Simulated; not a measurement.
**interstitial Li in Be: molecular dynamics**

The plan is to see whether the interstitial stays in its void or moves on. The start is relaxed first. Runs: 200 steps of 1 fs under a Nosé-Hoover thermostat at 600 K; 300 steps of 1 fs under a Langevin thermostat at 840 K. The host cell (hcp) has 16 atoms; the extra atom is the last.

Method: DFT PBEsol, plane waves, PAW, scalar-relativistic, no spin polarisation.

## 1. Starting point

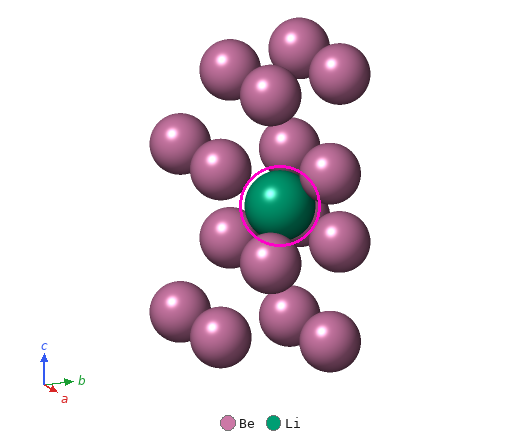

Start, viewed slightly off an axis; beryllium pink, lithium teal. Each atom of the cell is drawn once, at one copy chosen for all pictures, so bonds across the cell's faces may be missing. Ringed: Li17.

Its coordinates follow in the input file.

## 2. Preparing the start

input.yaml

```yaml
accuracy: low
crystal:
  lattice:
    - [-2.29, -3.966396, 0.0]
    - [3.435, -1.983198, 0.0]
    - [0.0, 0.0, 7.17686]
  atoms:
    - { symbol: Be, position: [0.75, 0.5, 0.0] }
    - { symbol: Be, position: [0.5, 0.3333333, 0.25] }
    - { symbol: Be, position: [0.75, 0.5, 0.5] }
    - { symbol: Be, position: [0.5, 0.3333333, 0.75] }
    - { symbol: Be, position: [0.5, 0.0, 0.0] }
    - { symbol: Be, position: [0.25, 0.8333333, 0.25] }
    - { symbol: Be, position: [0.5, 0.0, 0.5] }
    - { symbol: Be, position: [0.25, 0.8333333, 0.75] }
    - { symbol: Be, position: [0.25, 0.5, 0.0] }
    - { symbol: Be, position: [0.0, 0.3333333, 0.25] }
    - { symbol: Be, position: [0.25, 0.5, 0.5] }
    - { symbol: Be, position: [0.0, 0.3333333, 0.75] }
    - { symbol: Be, position: [0.0, 0.0, 0.0] }
    - { symbol: Be, position: [0.75, 0.8333333, 0.25] }
    - { symbol: Be, position: [0.0, 0.0, 0.5] }
    - { symbol: Be, position: [0.75, 0.8333333, 0.75] }
    - { symbol: Li, position: [0.7359989, 0.1720046, 0.6228063] }
basis:
  ecutwfc: 420.0
kpoints:
  mp_grid: { grid: [2, 3, 2] }
hamiltonian:
  xc: pbesol
scf:
  occupations: { method: fermi_dirac, width: 0.15 }
  lower_state_search: "off"
relax:
  f_tol: 0.08
  max_steps: 25
  adjacent_minimum: "off"
```

The run is started by

```
$ dft run input.yaml --threads 1 --pin off --max-ram 3072MiB --backend cpu --events-out ev --progress --plain --runs-dir out
```

The log of the run, cut to the lines that bear on the results:

```text
Warning: RAYON_NUM_THREADS=1 ignored (pool sized by the plan → 1); use --threads N
band count auto-derived: 36 (N_el = 35.0; filled up to band 18; 35 by the electrons, moments and atoms)
[...]
Pseudopotentials: kind: paw
Pseudopotential: Be, paw, valence charge 2, recommended cutoff 420 eV (normal), Be.paw
Pseudopotential: Li, paw, valence charge 3, recommended cutoff 420 eV (normal), Li.paw
Functional definition: PBEsol
[...]
Crystal: 17 atoms, lattice volume = 130.376 Å³
Basis set: ecut = 420 eV, 2561 PW (Γ), exchange–correlation on 64×54×96 points (8 copies of the dense FFT grid, shifted against one another)
Bands: 36, of which v1, the nominal top of the filled ones, is band 18 counted from 1 (17 counted from 0)
[...]
k-points: 8 of 12 (time reversal used)
[...]
SCF iter   1: F=—  HF=-1639.185043 eV  |F-HF|=—  |Δ(HF+E_count)|=         —  Δρ=8.15e-3  dr2=1.45e-1  ethr=1.77e-3  ⟨swp⟩=7.2  Hψ=1726  notcnv=0  defer=6
[...]
relax step   1: F+E_penalty+E_count = -1639.14687438 eV  Δ(F+E_penalty+E_count) = +0.000e0 eV  max|allowed force component| = 4.342e0 eV/Å  Δτ_max = 0.0000 Å  (6 SCF iters, dr2 threshold 1.00e-4 eV, accepted)
[...]
relax step   3: F+E_penalty+E_count = -1642.94743339 eV  Δ(F+E_penalty+E_count) = -1.836e0 eV  max|allowed force component| = 6.022e-1 eV/Å  Δτ_max = 0.1977 Å  (5 SCF iters, dr2 threshold 1.00e-4 eV, accepted)
[...]
relax step   4: F+E_penalty+E_count = -1643.16516713 eV  Δ(F+E_penalty+E_count) = -2.177e-1 eV  max|allowed force component| = 6.583e-1 eV/Å  Δτ_max = 0.2000 Å  (5 SCF iters, dr2 threshold 2.27e-5 eV, accepted)
[...]
```

## 3. The output, continued: start relaxed

Output, continued:

```text
relax step   5: F+E_penalty+E_count = -1643.18583383 eV  Δ(F+E_penalty+E_count) = -2.067e-2 eV  max|allowed force component| = 4.729e-1 eV/Å  Δτ_max = 0.2000 Å  (5 SCF iters, dr2 threshold 2.71e-5 eV, accepted)
preconditioner: auto → Kerker (q_TF=auto, 2.191 Å⁻¹)  [metal: Δε(μ)=0.111 eV  Ē_g=9.564 eV  σ=0.150 eV  W_gap=0.18  n_scr=20 (ndim 8)  ℏωp=18.7 eV  f_vac=0.000  D(μ)=2.71/eV (n_scr^D=16)]
relax step   6: F+E_penalty+E_count = -1643.38594114 eV  Δ(F+E_penalty+E_count) = -2.001e-1 eV  max|allowed force component| = 3.754e-1 eV/Å  Δτ_max = 0.2000 Å  (5 SCF iters, dr2 threshold 1.00e-4 eV, accepted)
preconditioner: auto → Kerker (q_TF=auto, 2.191 Å⁻¹)  [metal: Δε(μ)=0.097 eV  Ē_g=9.576 eV  σ=0.150 eV  W_gap=0.16  n_scr=20 (ndim 8)  ℏωp=18.7 eV  f_vac=0.000  D(μ)=3.10/eV (n_scr^D=16)]
relax step   7: F+E_penalty+E_count = -1643.61530734 eV  Δ(F+E_penalty+E_count) = -2.294e-1 eV  max|allowed force component| = 5.249e-1 eV/Å  Δτ_max = 0.2000 Å  (5 SCF iters, dr2 threshold 7.27e-5 eV, accepted)
preconditioner: auto → Kerker (q_TF=auto, 2.191 Å⁻¹)  [metal: Δε(μ)=0.165 eV  Ē_g=9.590 eV  σ=0.150 eV  W_gap=0.27  n_scr=20 (ndim 8)  ℏωp=18.7 eV  f_vac=0.000  D(μ)=2.75/eV (n_scr^D=16)]
relax step   8: F+E_penalty+E_count = -1643.79699973 eV  Δ(F+E_penalty+E_count) = -1.817e-1 eV  max|allowed force component| = 3.528e-1 eV/Å  Δτ_max = 0.1932 Å  (5 SCF iters, dr2 threshold 1.00e-4 eV, accepted)
preconditioner: auto → Kerker (q_TF=auto, 2.191 Å⁻¹)  [metal: Δε(μ)=0.239 eV  Ē_g=9.610 eV  σ=0.150 eV  W_gap=0.38  n_scr=20 (ndim 8)  ℏωp=18.7 eV  f_vac=0.000  D(μ)=2.37/eV (n_scr^D=16)]
relax step   9: F+E_penalty+E_count = -1643.97634964 eV  Δ(F+E_penalty+E_count) = -1.793e-1 eV  max|allowed force component| = 1.836e-1 eV/Å  Δτ_max = 0.2000 Å  (5 SCF iters, dr2 threshold 5.63e-5 eV, accepted)
preconditioner: auto → Kerker (q_TF=auto, 2.191 Å⁻¹)  [metal: Δε(μ)=0.038 eV  Ē_g=9.610 eV  σ=0.150 eV  W_gap=0.06  n_scr=20 (ndim 8)  ℏωp=18.7 eV  f_vac=0.000  D(μ)=2.43/eV (n_scr^D=16)]
relax step  10: F+E_penalty+E_count = -1643.99579368 eV  Δ(F+E_penalty+E_count) = -1.944e-2 eV  max|allowed force component| = 2.161e-1 eV/Å  Δτ_max = 0.0993 Å  (5 SCF iters, dr2 threshold 9.13e-6 eV, accepted)
preconditioner: auto → Kerker (q_TF=auto, 2.191 Å⁻¹)  [metal: Δε(μ)=0.077 eV  Ē_g=9.615 eV  σ=0.150 eV  W_gap=0.13  n_scr=20 (ndim 8)  ℏωp=18.7 eV  f_vac=0.000  D(μ)=2.45/eV (n_scr^D=16)]
relax step  11: F+E_penalty+E_count = -1644.06643352 eV  Δ(F+E_penalty+E_count) = -7.064e-2 eV  max|allowed force component| = 1.319e-1 eV/Å  Δτ_max = 0.2000 Å  (5 SCF iters, dr2 threshold 1.26e-5 eV, accepted)
preconditioner: auto → Kerker (q_TF=auto, 2.191 Å⁻¹)  [metal: Δε(μ)=0.124 eV  Ē_g=9.621 eV  σ=0.150 eV  W_gap=0.20  n_scr=20 (ndim 8)  ℏωp=18.7 eV  f_vac=0.000  D(μ)=2.40/eV (n_scr^D=16)]
relax step  12: F+E_penalty+E_count = -1644.06812644 eV  Δ(F+E_penalty+E_count) = -1.693e-3 eV  max|allowed force component| = 2.161e-1 eV/Å  Δτ_max = 0.2000 Å  (5 SCF iters, dr2 threshold 6.48e-6 eV, accepted)
preconditioner: auto → Kerker (q_TF=auto, 2.191 Å⁻¹)  [metal: Δε(μ)=0.044 eV  Ē_g=9.609 eV  σ=0.150 eV  W_gap=0.07  n_scr=20 (ndim 8)  ℏωp=18.7 eV  f_vac=0.000  D(μ)=2.47/eV (n_scr^D=16)]
relax step  13: F+E_penalty+E_count = -1644.08669660 eV  Δ(F+E_penalty+E_count) = -1.857e-2 eV  max|allowed force component| = 1.090e-1 eV/Å  Δτ_max = 0.0754 Å  (5 SCF iters, dr2 threshold 1.74e-5 eV, accepted)
preconditioner: auto → Kerker (q_TF=auto, 2.191 Å⁻¹)  [metal: Δε(μ)=0.092 eV  Ē_g=9.614 eV  σ=0.150 eV  W_gap=0.15  n_scr=20 (ndim 8)  ℏωp=18.7 eV  f_vac=0.000  D(μ)=2.59/eV (n_scr^D=16)]
relax step  14: F+E_penalty+E_count = -1644.09546942 eV  Δ(F+E_penalty+E_count) = -8.773e-3 eV  max|allowed force component| = 7.607e-2 eV/Å  Δτ_max = 0.0776 Å  (6 SCF iters, accepted)
Free energy (F): -1644.095469 eV
Harris-Foulkes:  -1644.095469 eV  (|F-HF|=9.69e-10)
[...]
Internal energy: -1643.904513 eV  (E = F + TS)
E sigma→0 (E₀):  -1643.999991 eV
Entropy (-TS):   -0.190957 eV (-11.233 meV/atom)
Fermi energy:    8.330204 eV
--- Per-component energies (eV) ---
  E_band       = 32.450492
  E_kinetic    = 371.865981
  E_local      = -83.304037  (includes V_loc(G=0)·N_el)
  E_nonlocal   = 43.828026
  E_hartree    = 44.327891
  E_xc         = -330.169369
  E_vxc        = -353.623490  (∫ρ·V_xc dr)
  E_paw        = -936.855299  (= ΣΔE_a)
  E_vpaw       = -34.972051  (= ΣTr[D̂ρ^β])
  E_aug_tail   = 0.000005  (compensation charges beyond the density's cutoff)
  E_ewald      = -753.750213
  E_core_change = 0.152501  (= ΣΔE_core)
  E_smearing   = -0.190957  (= −TS)
  E_closure    = -0.000000  (closes the sum)
  Σ components = -1644.095469   (vs F -1644.095469, Δ=0.00e0)
--- Forces (eV/Å), atoms counted from 1 ---
  atom   1  Be     0.02198276     0.00267479    -0.01962270
  atom   2  Be     0.00746766    -0.04158045    -0.02893569
  atom   3  Be    -0.00213525    -0.04310886     0.01257684
  atom   4  Be     0.00268378    -0.00445749     0.00238174
  atom   5  Be    -0.02343550     0.02399334    -0.00099405
  atom   6  Be    -0.02064097    -0.00448620     0.07606645
  atom   7  Be     0.01078629     0.06932551    -0.01209045
  atom   8  Be    -0.04420742    -0.01308514    -0.04816429
  atom   9  Be     0.02359216    -0.00990974    -0.00280409
  atom  10  Be    -0.04504893    -0.02291416     0.02481162
  atom  11  Be     0.05896440    -0.00740977     0.04019331
  atom  12  Be     0.00654923    -0.01171839    -0.00302179
  atom  13  Be     0.00874823     0.03434084     0.00228627
  atom  14  Be     0.02186407     0.01505844     0.04829375
  atom  15  Be    -0.01687641     0.01032678    -0.03387225
  atom  16  Be     0.00504651     0.03550171    -0.03126695
  atom  17  Li    -0.01533437    -0.03255385    -0.02584140
  max |Σ_I F_I| component: 6.24e-6 eV/Å
--- Relaxed structure (14 steps of the walk, 14 accepted, 0 SCFs on fresh bases) ---
  F+E_penalty+E_count = -1644.09546942 eV   max|allowed force component| = 7.607e-2 eV/Å
  atoms:
    - { symbol: Be, position: [0.7682712148087069, 0.5487617925013296, 0.014604328537052728] }
    - { symbol: Be, position: [0.5310967168585371, 0.384297899915568, 0.24107504331543997] }
    - { symbol: Be, position: [0.8137079756052394, 0.5410137721987648, 0.5248003347421051] }
    - { symbol: Be, position: [0.5048866333669796, 0.4035068509507048, 0.7666173895821963] }
    - { symbol: Be, position: [0.5194660091716912, 0.05275782601508791, -0.004089577718543285] }
    - { symbol: Be, position: [0.2814419430465891, 0.8994008212093855, 0.2253221613802842] }
    - { symbol: Be, position: [0.4118153291377218, -0.31852442934698644, 0.46712731291891924] }
    - { symbol: Be, position: [0.24870825857334883, 0.8805463034246859, 0.7347173334797173] }
    - { symbol: Be, position: [0.257493328020793, 0.5471565321768217, 0.008833351336980969] }
    - { symbol: Be, position: [0.04292426253665943, 0.3867760600876862, 0.28618905799799754] }
    - { symbol: Be, position: [0.1964926729656482, 0.33751912172147547, 0.5685934717767801] }
    - { symbol: Be, position: [-0.02057971295992314, 0.3600067073412344, 0.7956261621134095] }
    - { symbol: Be, position: [0.01806916182005789, 0.03862194423584891, 0.008239750122854914] }
    - { symbol: Be, position: [0.7634806044057518, 0.8600798437052986, 0.24757562915650774] }
    - { symbol: Be, position: [0.03873849695121303, -0.05827151774719282, 0.4714178483923295] }
    - { symbol: Be, position: [0.7696185763012207, 0.8607975466014419, 0.7632222709825645] }
    - { symbol: Li, position: [0.5903674293897654, 0.1142239250088467, 0.5029344318834039] }
```

It took 37 s on 1 thread of Arm Neoverse V1, shared host; peak memory 0.31 GiB.

Relaxation path:

| step | energy from step 1 (eV/cell) | largest force component (eV/Å) |
| --- | --- | --- |
| 1 | 0.0000 | 4.3424 |
| 2 | -1.9644 | 2.7715 |
| 3 | -3.8006 | 0.6022 |
| 4 | -4.0183 | 0.6583 |
| 5 | -4.0390 | 0.4729 |
| 6 | -4.2391 | 0.3754 |
| 7 | -4.4684 | 0.5249 |
| 8 | -4.6501 | 0.3528 |
| 9 | -4.8295 | 0.1836 |
| 10 | -4.8489 | 0.2161 |
| 11 | -4.9196 | 0.1319 |
| 12 | -4.9213 | 0.2161 |
| 13 | -4.9398 | 0.1090 |
| 14 | -4.9486 | 0.0761 |

Step 1 is the start.

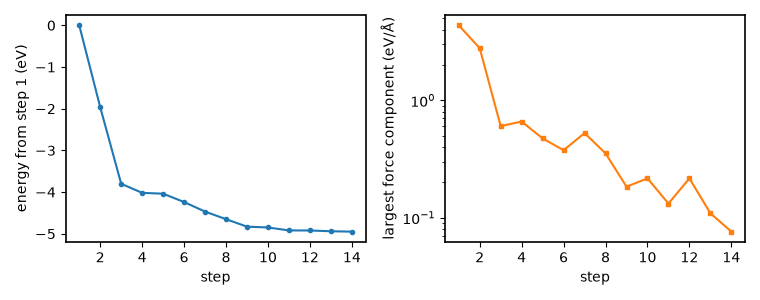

Energy and largest force along the relaxation.

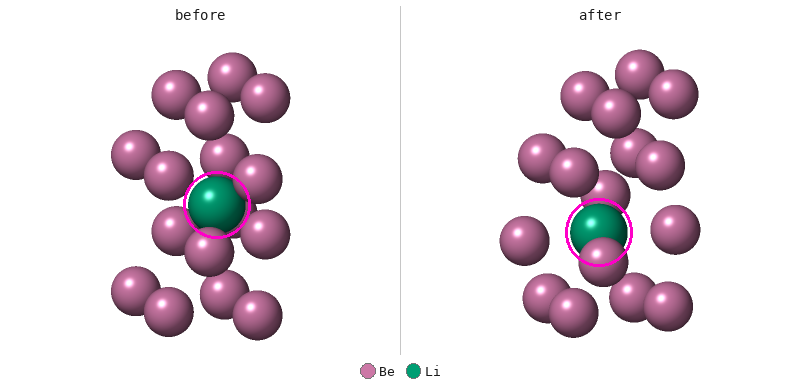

The structure before (left) and after (right), drawn at the same scale. Each atom of the cell is drawn once, at one copy chosen for all pictures, so bonds across the cell's faces may be missing.

Largest move: Be7, 1.35 Å.

## 4. Run 1

200 steps of 1 fs under a Nosé-Hoover thermostat at 600 K, from the relaxed start.

input.yaml

```yaml
accuracy: low
crystal:
  lattice:
    - [-2.29, -3.966396, 0.0]
    - [3.435, -1.983198, 0.0]
    - [0.0, 0.0, 7.17686]
  atoms:
    - { symbol: Be, position: [0.76827121, 0.54876179, 0.01460433] }
    - { symbol: Be, position: [0.53109672, 0.3842979, 0.24107504] }
    - { symbol: Be, position: [0.81370798, 0.54101377, 0.52480033] }
    - { symbol: Be, position: [0.50488663, 0.40350685, 0.76661739] }
    - { symbol: Be, position: [0.51946601, 0.05275783, -0.00408958] }
    - { symbol: Be, position: [0.28144194, 0.89940082, 0.22532216] }
    - { symbol: Be, position: [0.41181533, -0.31852443, 0.46712731] }
    - { symbol: Be, position: [0.24870826, 0.8805463, 0.73471733] }
    - { symbol: Be, position: [0.25749333, 0.54715653, 0.00883335] }
    - { symbol: Be, position: [0.04292426, 0.38677606, 0.28618906] }
    - { symbol: Be, position: [0.19649267, 0.33751912, 0.56859347] }
    - { symbol: Be, position: [-0.02057971, 0.36000671, 0.79562616] }
    - { symbol: Be, position: [0.01806916, 0.03862194, 0.00823975] }
    - { symbol: Be, position: [0.7634806, 0.86007984, 0.24757563] }
    - { symbol: Be, position: [0.0387385, -0.05827152, 0.47141785] }
    - { symbol: Be, position: [0.76961858, 0.86079755, 0.76322227] }
    - { symbol: Li, position: [0.59036743, 0.11422393, 0.50293443] }
basis:
  ecutwfc: 420.0
kpoints:
  mp_grid: { grid: [2, 3, 2] }
hamiltonian:
  xc: pbesol
scf:
  occupations: { method: fermi_dirac, width: 0.15 }
  lower_state_search: "off"
  max_iter: 95
md:
  timestep: 1
  n_steps: 200
  ensemble: nvt_nose_hoover
  temperature: 600.0
  initial_velocities: zero
  seed: 733650
  nose_hoover: { tau: 100.0, chain_length: 1 }
```

The run is started by

```
$ dft run input.yaml --threads 1 --pin off --max-ram 3072MiB --backend cpu --events-out ev --progress --plain --runs-dir out
```

The log of the run, cut to the lines that bear on the results:

```text
Warning: md: disabling space-group detection — thermal motion breaks the input geometry's symmetry, so no spatial operation reduces the k-mesh or symmetrises the density; time reversal is kept, so that k and −k are solved as one point where they differ and the mesh holds both, and exact [...]
Warning: RAYON_NUM_THREADS=1 ignored (pool sized by the plan → 1); use --threads N
band count auto-derived: 36 (N_el = 35.0; filled up to band 18; 35 by the electrons, moments and atoms)
[...]
[... 2 set-up lines as earlier in the session ...]
[...]
md step    39: t =    39.00 fs  T =     1.7 K  F+E_penalty+E_count = -1644.09856690 eV  E_kin = 0.003471 eV  conserved = -1644.09547181 eV  (3 SCF iters)
[...]
md step    52: t =    52.00 fs  T =     2.6 K  F+E_penalty+E_count = -1644.09988502 eV  E_kin = 0.005320 eV  conserved = -1644.09547308 eV  (2 SCF iters)
md step    53: t =    53.00 fs  T =     2.6 K  F+E_penalty+E_count = -1644.09991840 eV  E_kin = 0.005410 eV  conserved = -1644.09547279 eV  (2 SCF iters)
md step    54: t =    54.00 fs  T =     2.7 K  F+E_penalty+E_count = -1644.09994801 eV  E_kin = 0.005498 eV  conserved = -1644.09547249 eV  (3 SCF iters)
```

## 5. More of the same log: dynamics from the start

The log, continued, cut to the lines that bear on the results:

```text
md step    55: t =    55.00 fs  T =     2.7 K  F+E_penalty+E_count = -1644.09997827 eV  E_kin = 0.005589 eV  conserved = -1644.09547221 eV  (2 SCF iters)
[...]
md step    75: t =    75.00 fs  T =     4.8 K  F+E_penalty+E_count = -1644.10233527 eV  E_kin = 0.009910 eV  conserved = -1644.09547264 eV  (2 SCF iters)
[...]
  atom   4  Be     0.30826211     0.02290979    -0.20962676
  atom   5  Be     0.17379341     0.44421450     0.00460866
  atom   6  Be     0.03712754     0.00851476     0.10027123
  atom   7  Be     0.03283417     0.13536264    -0.42324148
  atom   8  Be    -0.24296431     0.35261061    -0.38836996
[...]
--- MD trajectory: 200 steps, t = 0.0 → 200.0 fs ---
  final state: T = 447.7 K   F+E_penalty+E_count = -1644.13959665 eV   E_kin = 0.925878 eV
  conserved energy: peak-to-peak 3.325e-4 eV (1.956e-5 eV/atom) over 200.0 fs
```

Wall time 4.7 min (1 thread of Arm Neoverse V1, shared host); peak memory 0.33 GiB.

## 6. The trajectory

The trajectory, every 11 steps (energies from step 0); msd is the mean square displacement from the start, the centre of mass held:

| time (fs) | T (K) | potential energy change (meV/atom) | conserved energy change (meV/atom) | msd Be (Å²) | msd Li (Å²) |
| --- | --- | --- | --- | --- | --- |
| 0.0 | 0 | 0.0 | 0.00 | 0.000 | 0.000 |
| 11.0 | 1 | -0.1 | 0.00 | 0.000 | 0.000 |
| 22.0 | 1 | -0.1 | 0.00 | 0.000 | 0.000 |
| 33.0 | 1 | -0.2 | 0.00 | 0.000 | 0.000 |
| 44.0 | 2 | -0.2 | 0.00 | 0.000 | 0.000 |
| 55.0 | 3 | -0.3 | 0.00 | 0.001 | 0.001 |
| 66.0 | 4 | -0.3 | 0.00 | 0.001 | 0.003 |
| 77.0 | 5 | -0.4 | 0.00 | 0.002 | 0.005 |
| 88.0 | 7 | -0.5 | 0.00 | 0.003 | 0.010 |
| 99.0 | 9 | -0.6 | 0.00 | 0.004 | 0.015 |
| 110.0 | 12 | -0.7 | 0.00 | 0.006 | 0.023 |
| 121.0 | 17 | -0.8 | 0.00 | 0.009 | 0.034 |
| 132.0 | 28 | -1.4 | 0.00 | 0.014 | 0.044 |
| 143.0 | 50 | -2.7 | 0.00 | 0.022 | 0.053 |
| 154.0 | 91 | -5.0 | 0.00 | 0.036 | 0.063 |
| 165.0 | 165 | -8.8 | 0.00 | 0.060 | 0.074 |
| 176.0 | 244 | -9.4 | -0.01 | 0.102 | 0.081 |
| 187.0 | 275 | -1.4 | 0.01 | 0.155 | 0.082 |
| 198.0 | 422 | -3.2 | -0.01 | 0.195 | 0.074 |
| 200.0 | 448 | -2.6 | -0.01 | 0.201 | 0.072 |

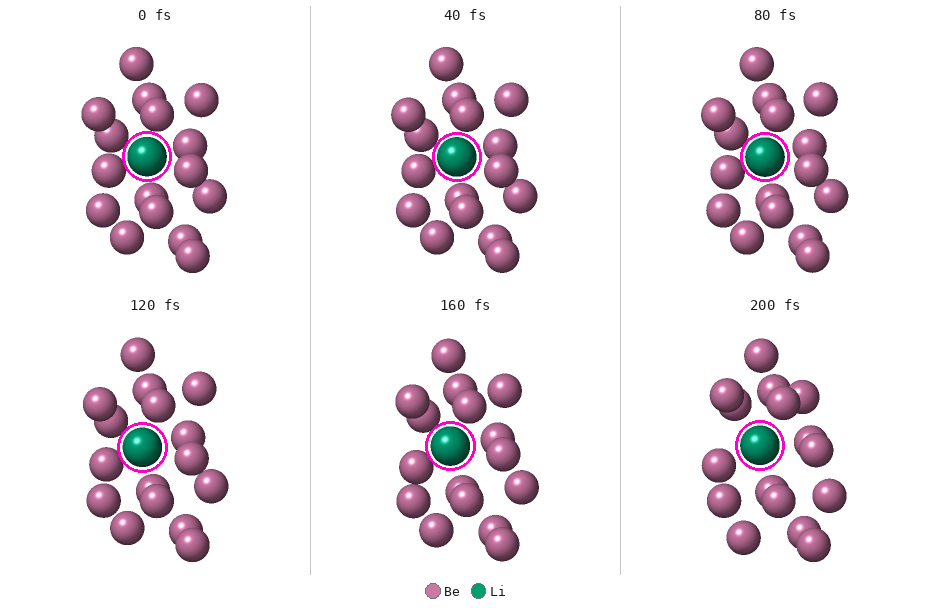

The system at six times, viewed from a free direction. Each atom of the cell is drawn once, at one copy chosen for all pictures, so bonds across the cell's faces may be missing. Atoms are followed across the cell's faces.

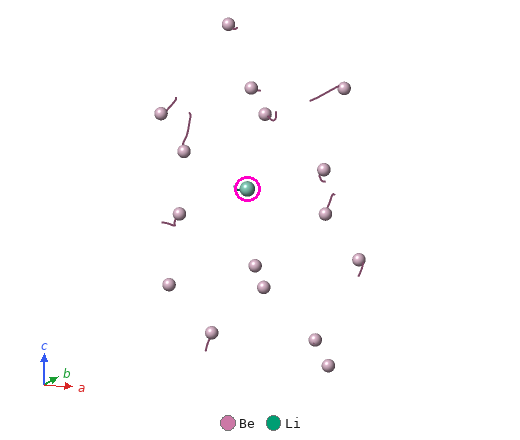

The track of every atom over the whole run, drawn from its starting place (pale balls).

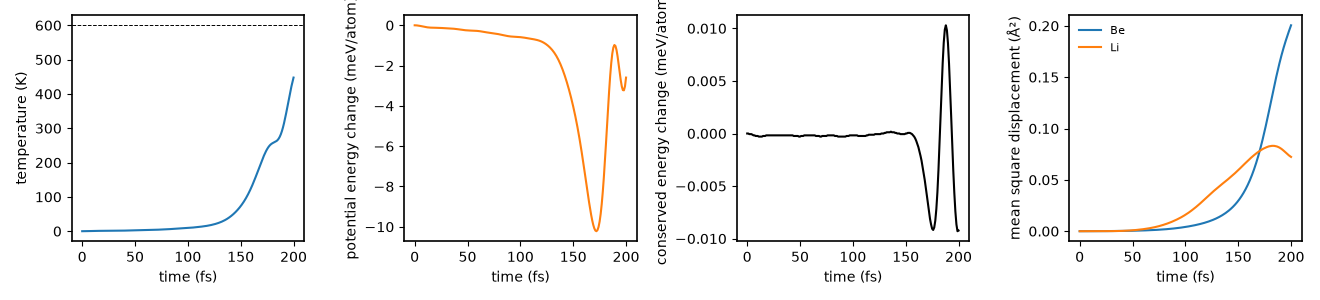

Traces against time; each panel has its own scale. The dashed line is the set temperature.

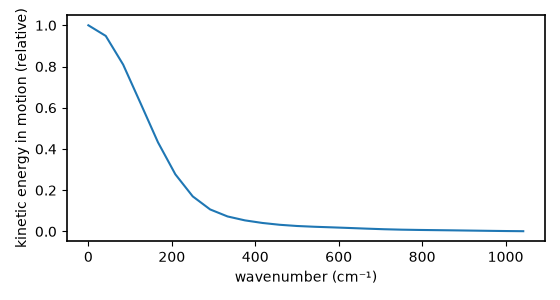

Power spectrum of the mass-weighted velocities; a run of 200 fs resolves no finer than about 330 cm⁻¹.

[end of part 1 of 2]
